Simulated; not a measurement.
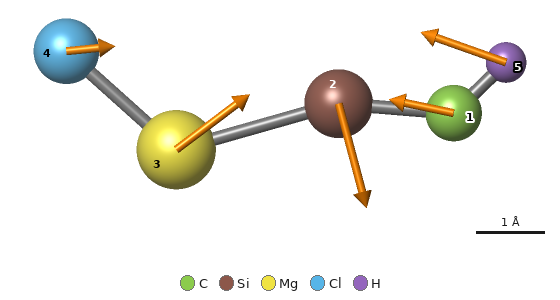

A relaxation of CHClMgSi. The starting structure is drawn; orange arrows show the displacements, at their true length. The two geometries are superimposed by the best rigid fit.

Style: ball-and-stick. Shown face on.

The run was meant to prepare an end point of a later path (hydrogen shift) calculation, from a guessed geometry; whether the relaxed structure still is that end point isn't judged here.

Level of theory: RKS PBE-D4/STO-3G. (no spin polarisation; force threshold 0.02 eV/Å; at most 50 steps)

Question: Describe the change and its energy.

Answer: The energy falls by 248.5 kJ/mol in 17 accepted moves (18 points after the start). Largest force component: 4.7 eV/Å at the start, 0.017 eV/Å at the end. The line search rejected the trial step at point 17 of the run, counted from 0. Si2 moves most after the best rigid fit: 1.60 Å. Largest moves by element: Si 1.60 Å, Mg 1.37 Å, H 1.35 Å, C 0.99 Å, Cl 0.73 Å. Some distances before and after: C1–Mg3 4.145 → 2.052 Å, Si2–Mg3 2.501 → 2.418 Å, Mg3–Cl4 2.186 → 2.116 Å, C1–Si2 1.709 → 1.643 Å. New bonds form: C1–Mg3 (4.14 → 2.05 Å). Bond angles that change, for instance: C1–Si2–Mg3 159.5° → 56.9°, Si2–C1–H5 131.3° → 166.0°, Si2–Mg3–Cl4 122.4° → 155.3°.

Limits of the set-up: STO-3G is a minimal basis, so the numbers are rough.

Run time: the PBE-D4/STO-3G relaxation behind this (5 atoms in its input) took 97 s of wall time on one thread (processor not recorded). Launch command: `dft run input.yaml --threads 1 --pin off --max-ram 2048MiB --backend cpu --events-out ev --progress --plain --runs-dir out`. The program was a development build.
